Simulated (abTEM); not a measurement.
# CuPd seen along [001] in a scanning transmission electron microscope

CuPd in the cubic space group Pm3̄m, with a = 3.018 Å. Multislice simulation (abTEM) with 100 keV electrons focused to a probe of 21 mrad half-angle, through 30 Å of crystal along [001], with the atoms at rest. The potential is that of free atoms plus the change by bonding from a PBE density from GPAW (a 450 eV cutoff and 8 × 8 × 8 k-points). The annular bright-field detector collects from 10 to 21 mrad.

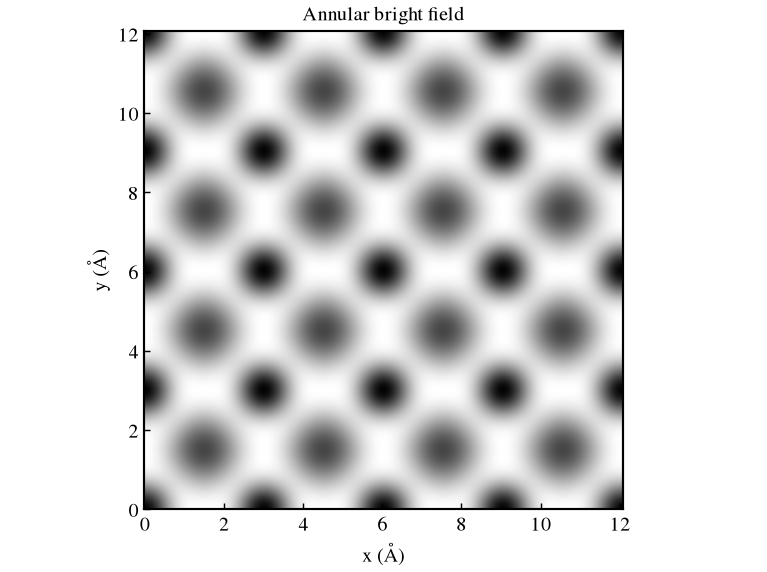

In the annular bright field atoms are dark: the Cu column lies about 47 % under the open gap and Pd about 34 %. The Pd column, the heaviest one, isn't the darkest, so darkness doesn't rank the columns by weight here.

The structure is taken as given: this run doesn't tell whether it is the form that the compound takes at room conditions.

Cost of the run (abTEM, STEM image, CuPd): 3.9 s of wall time on 1 thread of Arm Neoverse V2, shared host.
